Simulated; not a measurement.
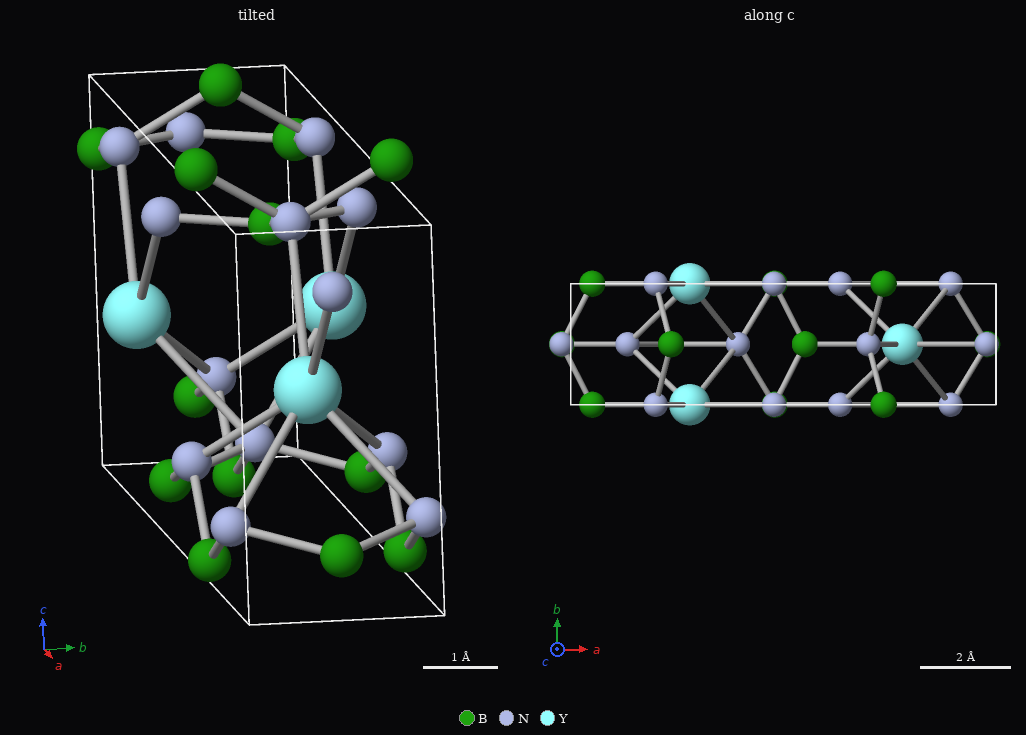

The image is a ball-and-stick drawing of a crystal, viewed slightly off an axis and along the c axis. The wireframe shows the conventional unit cell.

YB3N4, space group Cm (No. 8), a = 9.687 Å, b = 2.717 Å, c = 5.327 Å, α = 90.00°, β = 99.73°, γ = 90.00°. The starting point was a structure type filled with these elements by a generator (whether the compound takes this form wasn't checked). Earlier steps of the study, as a rule a relaxation of our own, may have changed the cell and positions, so they can lie some per cent off the listed ones. A calculation with the program used it as input.

This one geometry was computed with an electronic-structure code (DFT, plane waves, PAW) at four levels of theory: r2SCAN, PBE with spin-orbit coupling, PBE and HSE06. It was relaxed beforehand with r2SCAN.

**Which level gives the highest pressure at this volume, and what does that say about its equilibrium volume?**

Highest: PBE with spin-orbit coupling (3.0 GPa) and PBE (3.0 GPa), which points to the largest equilibrium volume. Lowest, with the smallest volume: HSE06 (-2.7 GPa). Levels within 0.5 GPa of each other can't be told apart.

**How does the band gap change with the level of theory?**

PBE: a gap of 0.14 eV, indirect; PBE with spin-orbit coupling: a gap of 0.15 eV, indirect; r2SCAN: a gap of 0.49 eV, indirect; HSE06: a gap of 1.31 eV, indirect.

**Collect the results in a table.**

| level | cutoff (eV) | k-mesh of the run's cell | gap (eV) | pressure (GPa) |
| --- | --- | --- | --- | --- |
| r2SCAN | 500 | 10×10×6 | 0.49 | 0.0 |
| PBE with spin-orbit coupling | 420 | 10×10×6 | 0.15 | 3.0 |
| PBE | 420 | 10×10×6 | 0.14 | 3.0 |
| HSE06 | 420 | 6×6×4 | 1.31 | -2.7 |

Gaps are taken on the k-mesh, the band path or extra points of each run.

Timing: 4 timed runs behind this (inputs of 8 atoms) took 11 s to 2 min of wall time each, on 4 threads of Arm Neoverse V2. Among them: PBE band structure, 11 s; r2SCAN single point, 21 s; HSE06 single point, 2 min. Launch command: `dft run input.yaml --threads 4 --pin off --max-ram 6451MiB --backend cpu --events-out ev --progress --plain --runs-dir out`. The times give a sense of scale, and aren't a controlled comparison. The hosts were shared, so the times are rough. The program was a development build.
